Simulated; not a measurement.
# Single-point calculation of BaGe

The run: single-point calculation of BaGe (Cmcm, 4 atoms in the cell). Method and program: DFT PBE, scalar-relativistic, plane waves, PAW, no spin polarisation.

Figures and captions count atoms from 1; the log counts them from 0 in places.

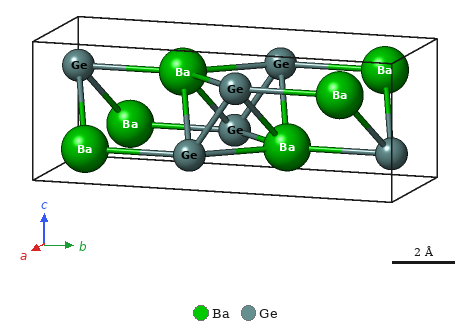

The structure (ball-and-stick view of the cell 2 times as large as that of the calculation, set on its symmetry axes, seen slightly off an axis). An atom can appear more than once, as a periodic image.

## Input file
```yaml
crystal:
  lattice:
    - [2.3185170704, -6.1267642682, 0.0]
    - [2.3185170704, 6.1267642682, 0.0]
    - [0.0, 0.0, 4.5691492812]
  atoms:
    - { symbol: Ba, position: [0.85475, 0.14525, 0.25] }
    - { symbol: Ba, position: [0.14525, 0.85475, 0.75] }
    - { symbol: Ge, position: [0.564, 0.436, 0.25] }
    - { symbol: Ge, position: [0.436, 0.564, 0.75] }
basis:
  ecutwfc: 420
  ecutrho_ratio: 4
kpoints:
  mp_grid: { grid: [8, 8, 8] }
hamiltonian:
  xc: pbe
scf:
  occupations: { method: gaussian, width: 0.05 }
output:
  forces: true
  stress: true
  eigenvalues: true
```

Run on 8 threads of Arm Neoverse V1, 24 GiB of memory available, shared host.

Launched with:
```bash
dft run input.yaml --threads 8 --pin off --max-ram 15360MiB --backend cpu --events-out ev --progress --plain --runs-dir out
```

## What the program printed
```
Engine: dft, aarch64-unknown-linux-gnu
Pseudopotentials: kind: paw
Pseudopotential: Ba, paw, valence charge 10, recommended cutoff 420 eV (normal), Ba.paw
Pseudopotential: Ge, paw, valence charge 14, recommended cutoff 420 eV (normal), Ge.paw
Functional definition: PBE
  parameter kappa = 0.804
  parameter beta = 0.06672455060314922
  exchange = pbe_x(kappa = kappa, mu = beta*pi^2/3)
  correlation = pbe_c(beta = beta)
Crystal: 4 atoms, lattice volume = 129.810 Å³
Basis set: ecut = 420 eV, 2545 PW (Γ), exchange–correlation on 90×90×64 points (8 copies of the dense FFT grid, shifted against one another)
Bands: 29, of which v1, the nominal top of the filled ones, is band 24 counted from 1 (23 counted from 0)
Symmetry: 8 space group operations
Space group: Cmcm (ITA 63), of the structure as read, at distance tolerance 5.1e-5 Å
k-points: 105 of 512
Non-local potential: Ba, projectors of the file, l = 0: 3, l = 1: 2, l = 2: 2, l = 3: 2
Non-local potential: Ge, projectors of the file, l = 0: 2, l = 1: 2, l = 2: 3, l = 3: 1
PAW form: soft (Blöchl's): semilocal exchange-correlation on the pseudo side does not see the compensation charge
PAW one-centre angular grid: Ba, 194 points (default); XC on 64 Gauss nodes
PAW one-centre angular grid: Ge, 590 points (default); XC on 64 Gauss nodes
Initial density: superposition of atomic densities (neutral atoms: chi_scale 0, normalization atom), corrected by the library's trained network
Initial wavefunctions: pseudopotential atomic-orbital guess
Functional: x = pbe(κ = 0.804, μ = 0.2195149727645171), c = pbe(β = 0.06672455060314922)
SCF iter   1: F=—  HF=-20491.293589 eV  |F-HF|=—  |Δ(HF+E_count)|=         —  Δρ=1.28e-3  dr2=3.25e-3  ethr=1.77e-3  ⟨swp⟩=8.2  Hψ=14692  notcnv=0
preconditioner: auto → Kerker (q_TF=auto, 2.311 Å⁻¹)  [metal: Δε(μ)=0.022 eV  Ē_g=10.135 eV  σ=0.050 eV  W_gap=0.24  n_scr=26 (ndim 8)  ℏωp=16.0 eV  f_vac=0.000  D(μ)=2.25/eV (n_scr^D=12)]
SCF iter   2: F=—  HF=-20491.292960 eV  |F-HF|=—  |Δ(HF+E_count)|=   6.29e-4  Δρ=9.10e-4  dr2=2.26e-3  ethr=6.77e-6  ⟨swp⟩=2.0  Hψ=5852  notcnv=0  defer=2
SCF iter   3: F=—  HF=-20491.292946 eV  |F-HF|=—  |Δ(HF+E_count)|=   1.46e-5  Δρ=3.42e-4  dr2=1.27e-4  ethr=4.72e-6  ⟨swp⟩=2.0  Hψ=5284  notcnv=0  defer=2
SCF iter   4: F=—  HF=-20491.292879 eV  |F-HF|=—  |Δ(HF+E_count)|=   6.63e-5  Δρ=1.80e-4  dr2=1.26e-4  ethr=2.65e-7  ⟨swp⟩=2.0  Hψ=5292  notcnv=0  defer=2
SCF iter   5: F=—  HF=-20491.292863 eV  |F-HF|=—  |Δ(HF+E_count)|=   1.67e-5  Δρ=1.06e-4  dr2=4.99e-5  ethr=2.63e-7  ⟨swp⟩=1.0  Hψ=2966  notcnv=0  defer=2
SCF iter   6: F=—  HF=-20491.292888 eV  |F-HF|=—  |Δ(HF+E_count)|=   2.58e-5  Δρ=3.15e-5  dr2=5.27e-6  ethr=1.04e-7  ⟨swp⟩=2.0  Hψ=4134  notcnv=0  defer=2
SCF iter   7: F=—  HF=-20491.292887 eV  |F-HF|=—  |Δ(HF+E_count)|=   1.03e-6  Δρ=8.75e-6  dr2=4.78e-7  ethr=1.10e-8  ⟨swp⟩=2.8  Hψ=5052  notcnv=0  defer=2
SCF iter   8: F=-20491.292887 eV  HF=-20491.292887 eV  |F-HF|=5.33e-8  |Δ(HF+E_count)|=   9.28e-8  Δρ=3.58e-6  dr2=5.76e-8  ethr=2.08e-10  ⟨swp⟩=6.7  Hψ=14655  notcnv=0
SCF 1 converged in 8 iterations: F = -20491.292887 eV  dr2 = 5.76e-8
  greatest PAW one-centre occupation: 0.998 electrons in one spin orbital (limit 2), on the Ge atom at site 3 (counted from 0), in its partial waves of l = 2
SCF converged after 8 iterations
Free energy (F): -20491.292887 eV
Harris-Foulkes:  -20491.292887 eV  (|F-HF|=5.33e-8)
Internal energy: -20491.290043 eV  (E = F + TS)
E sigma→0 (E₀):  -20491.291465 eV
Entropy (-TS):   -0.002844 eV (-0.711 meV/atom)
Fermi energy:    8.957576 eV
--- Per-component energies (eV) ---
  E_band       = -362.393998
  E_kinetic    = 560.376110
  E_local      = -6038.663686  (includes V_loc(G=0)·N_el)
  E_nonlocal   = 948.162727
  E_hartree    = 2631.089639
  E_xc         = -488.035360
  E_vxc        = -401.519838  (∫ρ·V_xc dr)
  E_paw        = -14488.920418  (= ΣΔE_a)
  E_vpaw       = -692.918460  (= ΣTr[D̂ρ^β])
  E_aug_tail   = 0.000621  (compensation charges beyond the density's cutoff)
  E_ewald      = -3615.299675
  E_smearing   = -0.002844  (= −TS)
  E_closure    = -0.000000  (closes the sum)
  Σ components = -20491.292887   (vs F -20491.292887, Δ=0.00e0)
--- Forces (eV/Å), atoms counted from 1 ---
  atom   1  Ba     0.00000000    -0.33925328     0.00000000
  atom   2  Ba     0.00000000     0.33925328     0.00000000
  atom   3  Ge     0.00000000     0.25351081     0.00000000
  atom   4  Ge     0.00000000    -0.25351081     0.00000000
  max |Σ_I F_I| component: 0.00e0 eV/Å
--- Stress (GPa, compression-positive) ---
        3.797011       0.000000       0.000000
        0.000000       0.065741       0.000000
        0.000000       0.000000      -1.830101
  P = ⅓ Tr σ = 0.6776 GPa (6.776 kbar)
--- Band table (eV; the first three rows and the last of 105) ---
  k-point 0: bands = ["-19.0760", "-18.9723", "-15.0843", "-15.0466", "-15.0268", "-15.0041", "-14.9769", "-14.9626", "-14.9573", "-14.9514", "-14.9423", "-14.9189", "-4.6885", "-4.3630", "-4.3532", "-4.1949", "-4.0528", "-4.0191", "-0.3834", "2.7850", "7.3583", "7.6430", "7.8781", "8.2337", "10.4126", "10.4211", "10.4301", "11.0808", "11.4343"]
  k-point 1: bands = ["-19.0704", "-18.9745", "-15.0855", "-15.0409", "-15.0324", "-15.0034", "-14.9761", "-14.9681", "-14.9529", "-14.9500", "-14.9421", "-14.9198", "-4.6613", "-4.3909", "-4.3514", "-4.1956", "-4.0853", "-4.0669", "-0.2528", "2.7239", "6.7749", "7.7654", "7.8429", "8.8754", "9.9114", "9.9190", "10.6823", "11.0325", "11.0908"]
  k-point 2: bands = ["-19.0550", "-18.9816", "-15.0857", "-15.0453", "-15.0275", "-15.0011", "-14.9777", "-14.9761", "-14.9481", "-14.9453", "-14.9418", "-14.9222", "-4.5866", "-4.4714", "-4.3202", "-4.2385", "-4.2001", "-4.1161", "0.1079", "2.4594", "6.2998", "7.7858", "7.9913", "8.9456", "9.1077", "9.4910", "10.7970", "11.2799", "11.9485"]
  k-point 104: bands = ["-19.0120", "-19.0120", "-15.0730", "-15.0730", "-14.9968", "-14.9968", "-14.9913", "-14.9913", "-14.9426", "-14.9426", "-14.9318", "-14.9318", "-4.7856", "-4.7856", "-4.2440", "-4.2440", "-4.0495", "-4.0495", "1.4300", "1.4300", "6.3906", "6.3906", "8.4198", "8.4198", "9.7663", "9.7663", "10.8442", "10.8442", "11.1966"]
```

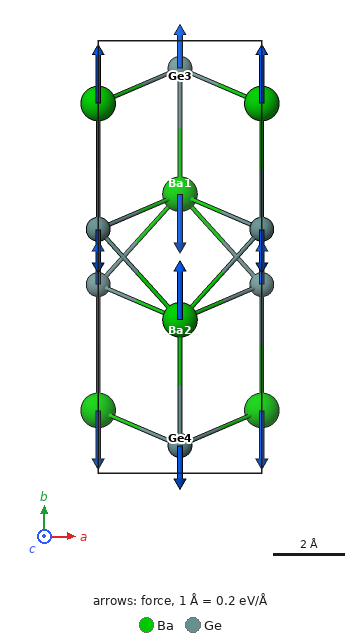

Forces on the atoms as blue arrows (ball-and-stick view of the cell 2 times as large as that of the calculation, set on its symmetry axes, along the c axis; atoms are numbered from 1 in the order of the input). The largest act on Ba1, Ba2 (0.34 eV/Å); Ge3, Ge4 (0.25 eV/Å). The geometry is not a stationary point of this energy.

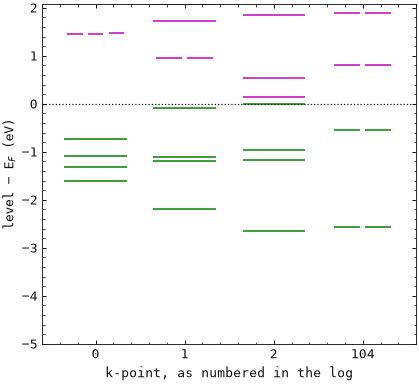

Kohn–Sham levels near the Fermi level (dotted) at the few k-points that the log prints; levels within 0.02 eV of each other stand side by side. The system is metallic on the full mesh.

## Summary

```json
{"quantity": "outcome", "value": "converged"}
{"quantity": "space group (tolerance 0.01 Å)", "value": "Cmcm (63)"}
{"quantity": "electrons treated", "value": "48"}
{"quantity": "free energy", "value": "−20491.2929 eV"}
{"quantity": "Fermi energy", "value": "8.958 eV"}
{"quantity": "gap on the k-point mesh", "value": "none (metallic)"}
{"quantity": "pressure", "value": "0.68 GPa"}
{"quantity": "largest force (length of the vector)", "value": "0.339 eV/Å"}
{"quantity": "wall time", "value": "4 s (CPU time 28 s)"}
{"quantity": "peak memory", "value": "0.73 GiB"}
```
